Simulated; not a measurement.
BNH4F: nudged elastic band (part 1 of 2)

The run: nudged elastic band of BNH4F, multiplicity 2. Method and program: UKS PBE-D4/def2-SVP.

The run did not end well. One setting was made poor on purpose. It belongs to a series of runs on one base structure; here: band between the two ends.

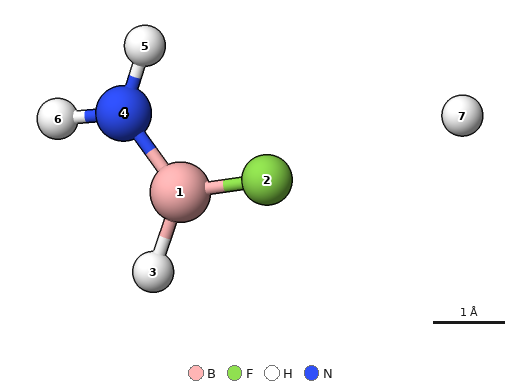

The structure as given in the input (ball-and-stick view, seen on its broad side; atoms are numbered from 1 in the order of the input).

**What the run reported**

```tsv
quantity	value
outcome	not converged
highest image above the start (band not converged)	2.067 eV
highest image above the end	0.858 eV
hardware	1 thread of Arm Neoverse V1, 24 GiB of memory available, shared host
wall time	9.6 min
peak memory	0.13 GiB
```

**Diagnosis**

The run did not converge: “NEB band did not converge after 60 iterations: max|band force component| = 1.17e0 eV/Å (threshold 5.0e-2); raise `neb.max_iterations` in a new run, which can start from the last band evaluated (`neb.initial_path`, with `crystal.atoms` and `neb.final_atoms` set to its first and last images), add images, or start from endpoints closer to local minima …” Its last values aren't those of a finished run. A deliberately poor setting: step length.

**Input**
```yaml
crystal:
  periodic: [false, false, false]
  atoms:
    - { symbol: B, position_ang: [0.005975, -0.01071, -0.255275] }
    - { symbol: F, position_ang: [0.198709, -0.528142, 0.975074] }
    - { symbol: H, position_ang: [0.96073, 0.427578, -0.872392] }
    - { symbol: "N", position_ang: [-1.285387, 0.013316, -0.797625] }
    - { symbol: H, position_ang: [-2.105214, -0.334373, -0.298287] }
    - { symbol: H, position_ang: [-1.483917, 0.389958, -1.723055] }
    - { symbol: H, position_ang: [-0.205297, 0.042373, 3.881559] }
magnetization:
  spin_polarized: true
  initial_magnetization: 1
basis:
  gaussian: { orbitals: def2-SVP }
hamiltonian:
  xc: pbe
  dispersion: d4
neb:
  order_check: false
  images: 5
  f_tol: 0.05
  max_iterations: 60
  max_displacement: 0.5
  optimiser: lbfgs
  final_atoms:
    - { symbol: B, position_ang: [-0.02688286, -0.09807587, -0.12220789] }
    - { symbol: F, position_ang: [-0.1117644, 0.13710351, 2.48930221] }
    - { symbol: H, position_ang: [1.02598337, 0.30568663, -0.56509407] }
    - { symbol: "N", position_ang: [-1.2781285, -0.03033812, -0.69646409] }
    - { symbol: H, position_ang: [-2.12590303, -0.38904648, -0.25075448] }
    - { symbol: H, position_ang: [-1.45921542, 0.42047739, -1.60070059] }
    - { symbol: H, position_ang: [0.06150985, -0.34580705, 1.65591792] }
  initial_path:
    images:
      - { positions_ang: [[0.005975, -0.01071, -0.255275], [0.198709, -0.528142, 0.975074], [0.96073, 0.427578, -0.872392], [-1.285387, 0.013316, -0.797625], [-2.105214, -0.334373, -0.298287], [-1.483917, 0.389958, -1.723055], [-0.205297, 0.042373, 3.881559]] }
      - { positions_ang: [[0.00367489, -0.00699127, -0.17148895], [0.13583202, -0.3561322, 1.17204746], [0.98227954, 0.28642254, -0.78363282], [-1.30646572, 0.01156758, -0.78823458], [-2.07605194, -0.49237574, -0.42308794], [-1.52301462, 0.53655098, -1.61195196], [-0.13065517, 0.02095811, 3.51634779]] }
      - { positions_ang: [[0.00137478, -0.00327254, -0.08770289], [0.07295504, -0.1841224, 1.36902091], [1.00382909, 0.14526708, -0.69487364], [-1.32754443, 0.00981916, -0.77884417], [-2.04688989, -0.65037848, -0.54788888], [-1.56211225, 0.68314397, -1.50084892], [-0.05601335, -0.00045678, 3.15113658]] }
      - { positions_ang: [[-0.00092534, 0.00044618, -0.00391684], [0.01007807, -0.01211261, 1.56599437], [1.02537863, 0.00411162, -0.60611446], [-1.34862315, 0.00807074, -0.76945375], [-2.01772783, -0.80838122, -0.67268982], [-1.60120987, 0.82973695, -1.38974587], [0.01862848, -0.02187166, 2.78592537]] }
      - { positions_ang: [[-0.00957784, -0.0323945, -0.04334719], [-0.03053609, 0.0376261, 1.87376365], [1.02558021, 0.10463662, -0.592441], [-1.32512493, -0.00473221, -0.74512386], [-2.05378623, -0.66860297, -0.53204471], [-1.55387839, 0.69331709, -1.46006411], [0.03292227, -0.12985013, 2.40925622]] }
      - { positions_ang: [[-0.01823035, -0.06523519, -0.08277754], [-0.07115024, 0.08736481, 2.18153293], [1.02578179, 0.20516163, -0.57876753], [-1.30162672, -0.01753517, -0.72079398], [-2.08984463, -0.52882473, -0.3913996], [-1.5065469, 0.55689724, -1.53038235], [0.04721606, -0.23782859, 2.03258707]] }
      - { positions_ang: [[-0.02688286, -0.09807587, -0.12220789], [-0.1117644, 0.13710351, 2.48930221], [1.02598337, 0.30568663, -0.56509407], [-1.2781285, -0.03033812, -0.69646409], [-2.12590303, -0.38904648, -0.25075448], [-1.45921542, 0.42047739, -1.60070059], [0.06150985, -0.34580705, 1.65591792]] }
```

Command:
```bash
dft run input.yaml --threads 1 --pin off --max-ram 2048MiB --backend cpu --events-out ev --progress --plain --runs-dir out
```

**Output**
```
Engine: dft, aarch64-unknown-linux-gnu
Functional definition: PBE
  parameter kappa = 0.804
  parameter beta = 0.06672455060314922
  exchange = pbe_x(kappa = kappa, mu = beta*pi^2/3)
  correlation = pbe_c(beta = beta)
706 factors; their error is unknown
mean field evaluation 1: about -4932.2676 eV, gradient 4.1e1 eV
mean field evaluation 2: about -4915.3454 eV, gradient 7.0e1 eV
mean field evaluation 4: about -4938.8597 eV, gradient 5.5e0 eV
mean field evaluation 8: about -4938.9510 eV, gradient 2.2e-1 eV
mean field evaluation 16: about -4938.9219 eV, gradient 4.3e-5 eV
mean field -4938.92193148 eV, -181.5020332604 hartree, gradient 4.4e-5 eV, S^2 0.750001; 0 other end points of the search recorded, 0 dependent functions left out
the calculation of the forces begins
reference -4938.92197185 eV, -181.5020347438 hartree; 13, 12 occupied and 49, 50 virtual orbitals, 706 factors
706 factors; their error is unknown
mean field evaluation 32: about -4937.7089 eV, gradient 2.7e-5 eV
mean field -4937.70894315 eV, -181.4574567616 hartree, gradient 2.7e-5 eV, S^2 0.752876; 0 other end points of the search recorded, 0 dependent functions left out
[... from here on the field's lines of each further geometry are left out, up to the last ...]
NEB iter   1: max|band force component| = 3.608e2 eV/Å  barrier→ = 56.9915 eV  barrier← = 55.7827 eV  Δτ_max = 0.5000 Å  (219 SCF iters)
NEB iter   2: max|band force component| = 2.391e1 eV/Å  barrier→ = 5.7260 eV  barrier← = 4.5172 eV  Δτ_max = 0.0452 Å  (177 SCF iters)
NEB iter   3: max|band force component| = 1.100e1 eV/Å  barrier→ = 3.6227 eV  barrier← = 2.4139 eV  Δτ_max = 0.0427 Å  (163 SCF iters)
NEB iter   4: max|band force component| = 4.866e0 eV/Å  barrier→ = 2.9845 eV  barrier← = 1.7757 eV  Δτ_max = 0.0448 Å  (161 SCF iters)
NEB iter   5: max|band force component| = 3.685e0 eV/Å  barrier→ = 2.8861 eV  barrier← = 1.6773 eV  Δτ_max = 0.0776 Å  (160 SCF iters)
NEB iter   6: max|band force component| = 3.590e0 eV/Å  barrier→ = 2.7579 eV  barrier← = 1.5491 eV  Δτ_max = 0.1194 Å  (155 SCF iters)
NEB iter   7: max|band force component| = 3.599e0 eV/Å  barrier→ = 2.5556 eV  barrier← = 1.3468 eV  Δτ_max = 0.0582 Å  (154 SCF iters)
NEB iter   8: max|band force component| = 3.559e0 eV/Å  barrier→ = 2.1343 eV  barrier← = 0.9255 eV  Δτ_max = 0.2941 Å  (151 SCF iters)
NEB iter   9: max|band force component| = 3.779e1 eV/Å  barrier→ = 6.6052 eV  barrier← = 5.3964 eV  Δτ_max = 0.5000 Å  (156 SCF iters)
NEB iter  10: max|band force component| = 3.840e0 eV/Å  barrier→ = 3.7958 eV  barrier← = 2.5870 eV  Δτ_max = 0.0419 Å  (169 SCF iters)
NEB iter  11: max|band force component| = 3.954e0 eV/Å  barrier→ = 3.5002 eV  barrier← = 2.2914 eV  Δτ_max = 0.0594 Å  (150 SCF iters)
NEB iter  12: max|band force component| = 4.287e0 eV/Å  barrier→ = 3.0475 eV  barrier← = 1.8387 eV  Δτ_max = 0.0645 Å  (150 SCF iters)
NEB iter  13: max|band force component| = 4.462e0 eV/Å  barrier→ = 2.5451 eV  barrier← = 1.3362 eV  Δτ_max = 0.0673 Å  (150 SCF iters)
NEB iter  14: max|band force component| = 3.766e0 eV/Å  barrier→ = 2.0523 eV  barrier← = 0.8435 eV  Δτ_max = 0.5000 Å  (147 SCF iters)
NEB iter  15: max|band force component| = 3.404e1 eV/Å  barrier→ = 14.1456 eV  barrier← = 12.9368 eV  Δτ_max = 0.5000 Å  (150 SCF iters)
NEB iter  16: max|band force component| = 4.329e0 eV/Å  barrier→ = 3.7468 eV  barrier← = 2.5380 eV  Δτ_max = 0.0459 Å  (157 SCF iters)
NEB iter  17: max|band force component| = 3.459e0 eV/Å  barrier→ = 3.1710 eV  barrier← = 1.9622 eV  Δτ_max = 0.1678 Å  (147 SCF iters)
NEB iter  18: max|band force component| = 4.354e0 eV/Å  barrier→ = 2.1029 eV  barrier← = 0.8941 eV  Δτ_max = 0.0712 Å  (152 SCF iters)
NEB iter  19: max|band force component| = 2.329e0 eV/Å  barrier→ = 1.9284 eV  barrier← = 0.7196 eV  Δτ_max = 0.0232 Å  (141 SCF iters)
NEB iter  20: max|band force component| = 1.476e0 eV/Å  barrier→ = 1.8601 eV  barrier← = 0.6513 eV  Δτ_max = 0.2195 Å  (141 SCF iters)
NEB iter  21: max|band force component| = 2.864e0 eV/Å  barrier→ = 2.3193 eV  barrier← = 1.1105 eV  Δτ_max = 0.0446 Å  (160 SCF iters)
NEB iter  22: max|band force component| = 1.246e0 eV/Å  barrier→ = 2.2265 eV  barrier← = 1.0177 eV  Δτ_max = 0.0235 Å  (146 SCF iters)
NEB iter  23: max|band force component| = 1.154e0 eV/Å  barrier→ = 2.1691 eV  barrier← = 0.9603 eV  Δτ_max = 0.1019 Å  (148 SCF iters)
NEB iter  24: max|band force component| = 1.323e0 eV/Å  barrier→ = 2.0325 eV  barrier← = 0.8237 eV  Δτ_max = 0.0198 Å  (151 SCF iters)
NEB iter  25: max|band force component| = 6.784e-1 eV/Å  barrier→ = 2.0322 eV  barrier← = 0.8234 eV  Δτ_max = 0.0335 Å  (146 SCF iters)
NEB iter  26: max|band force component| = 9.068e-1 eV/Å  barrier→ = 2.0929 eV  barrier← = 0.8841 eV  Δτ_max = 0.0136 Å  (142 SCF iters)
NEB iter  27: max|band force component| = 7.540e-1 eV/Å  barrier→ = 2.1090 eV  barrier← = 0.9002 eV  Δτ_max = 0.0415 Å  (135 SCF iters)
NEB iter  28: max|band force component| = 8.106e-1 eV/Å  barrier→ = 2.1984 eV  barrier← = 0.9896 eV  Δτ_max = 0.0121 Å  (146 SCF iters)
NEB iter  29: max|band force component| = 7.549e-1 eV/Å  barrier→ = 2.2127 eV  barrier← = 1.0039 eV  Δτ_max = 0.0449 Å  (140 SCF iters)
NEB iter  30: max|band force component| = 1.185e0 eV/Å  barrier→ = 2.2916 eV  barrier← = 1.0828 eV  Δτ_max = 0.0174 Å  (150 SCF iters)
NEB iter  31: max|band force component| = 8.124e-1 eV/Å  barrier→ = 2.3026 eV  barrier← = 1.0938 eV  Δτ_max = 0.0395 Å  (137 SCF iters)
NEB iter  32: max|band force component| = 7.241e-1 eV/Å  barrier→ = 2.3530 eV  barrier← = 1.1442 eV  Δτ_max = 0.0851 Å  (151 SCF iters)
NEB iter  33: max|band force component| = 2.278e0 eV/Å  barrier→ = 2.4712 eV  barrier← = 1.2624 eV  Δτ_max = 0.0328 Å  (149 SCF iters)
NEB iter  34: max|band force component| = 8.599e-1 eV/Å  barrier→ = 2.4733 eV  barrier← = 1.2645 eV  Δτ_max = 0.0156 Å  (140 SCF iters)
NEB iter  35: max|band force component| = 6.189e-1 eV/Å  barrier→ = 2.4906 eV  barrier← = 1.2818 eV  Δτ_max = 0.0248 Å  (139 SCF iters)
NEB iter  36: max|band force component| = 9.514e-1 eV/Å  barrier→ = 2.5260 eV  barrier← = 1.3171 eV  Δτ_max = 0.0139 Å  (154 SCF iters)
NEB iter  37: max|band force component| = 5.648e-1 eV/Å  barrier→ = 2.5304 eV  barrier← = 1.3216 eV  Δτ_max = 0.0301 Å  (137 SCF iters)
NEB iter  38: max|band force component| = 5.190e-1 eV/Å  barrier→ = 2.5593 eV  barrier← = 1.3505 eV  Δτ_max = 0.0625 Å  (151 SCF iters)
NEB iter  39: max|band force component| = 1.977e0 eV/Å  barrier→ = 2.6287 eV  barrier← = 1.4199 eV  Δτ_max = 0.0287 Å  (151 SCF iters)
NEB iter  40: max|band force component| = 7.690e-1 eV/Å  barrier→ = 2.6203 eV  barrier← = 1.4114 eV  Δτ_max = 0.0118 Å  (137 SCF iters)
NEB iter  41: max|band force component| = 5.086e-1 eV/Å  barrier→ = 2.6208 eV  barrier← = 1.4120 eV  Δτ_max = 0.0198 Å  (140 SCF iters)
NEB iter  42: max|band force component| = 6.974e-1 eV/Å  barrier→ = 2.6316 eV  barrier← = 1.4228 eV  Δτ_max = 0.0105 Å  (154 SCF iters)
NEB iter  43: max|band force component| = 3.967e0 eV/Å  barrier→ = 2.6286 eV  barrier← = 1.4198 eV  CI = image 3  Δτ_max = 0.0612 Å  (138 SCF iters)
NEB iter  44: max|band force component| = 3.265e0 eV/Å  barrier→ = 3.0493 eV  barrier← = 1.8405 eV  CI = image 3  Δτ_max = 0.4146 Å  (136 SCF iters)
NEB iter  45: max|band force component| = 1.949e0 eV/Å  barrier→ = 2.0070 eV  barrier← = 0.7982 eV  CI = image 3  Δτ_max = 0.1040 Å  (156 SCF iters)
NEB iter  46: max|band force component| = 3.763e0 eV/Å  barrier→ = 2.0436 eV  barrier← = 0.8348 eV  CI = image 4  Δτ_max = 0.0739 Å  (151 SCF iters)
NEB iter  47: max|band force component| = 1.397e0 eV/Å  barrier→ = 1.8622 eV  barrier← = 0.6534 eV  CI = image 3  Δτ_max = 0.0218 Å  (147 SCF iters)
NEB iter  48: max|band force component| = 1.075e0 eV/Å  barrier→ = 1.8440 eV  barrier← = 0.6352 eV  CI = image 3  Δτ_max = 0.0282 Å  (143 SCF iters)
NEB iter  49: max|band force component| = 1.525e0 eV/Å  barrier→ = 1.8531 eV  barrier← = 0.6443 eV  CI = image 3  Δτ_max = 0.0260 Å  (146 SCF iters)
NEB iter  50: max|band force component| = 1.101e0 eV/Å  barrier→ = 1.8398 eV  barrier← = 0.6310 eV  CI = image 3  Δτ_max = 0.0272 Å  (147 SCF iters)
NEB iter  51: max|band force component| = 1.128e0 eV/Å  barrier→ = 1.8459 eV  barrier← = 0.6371 eV  CI = image 3  Δτ_max = 0.0163 Å  (138 SCF iters)
NEB iter  52: max|band force component| = 9.977e-1 eV/Å  barrier→ = 1.8438 eV  barrier← = 0.6350 eV  CI = image 3  Δτ_max = 0.0378 Å  (142 SCF iters)
NEB iter  53: max|band force component| = 1.507e0 eV/Å  barrier→ = 1.8695 eV  barrier← = 0.6607 eV  CI = image 3  Δτ_max = 0.0252 Å  (143 SCF iters)
NEB iter  54: max|band force component| = 1.000e0 eV/Å  barrier→ = 1.8618 eV  barrier← = 0.6530 eV  CI = image 3  Δτ_max = 0.0181 Å  (146 SCF iters)
NEB iter  55: max|band force component| = 1.019e0 eV/Å  barrier→ = 1.8716 eV  barrier← = 0.6628 eV  CI = image 3  Δτ_max = 0.0146 Å  (137 SCF iters)
NEB iter  56: max|band force component| = 9.743e-1 eV/Å  barrier→ = 1.8790 eV  barrier← = 0.6701 eV  CI = image 3  Δτ_max = 0.0642 Å  (138 SCF iters)
NEB iter  57: max|band force component| = 1.714e0 eV/Å  barrier→ = 1.9541 eV  barrier← = 0.7453 eV  CI = image 3  Δτ_max = 0.0262 Å  (150 SCF iters)
NEB iter  58: max|band force component| = 1.066e0 eV/Å  barrier→ = 1.9510 eV  barrier← = 0.7422 eV  CI = image 3  Δτ_max = 0.0130 Å  (139 SCF iters)
```
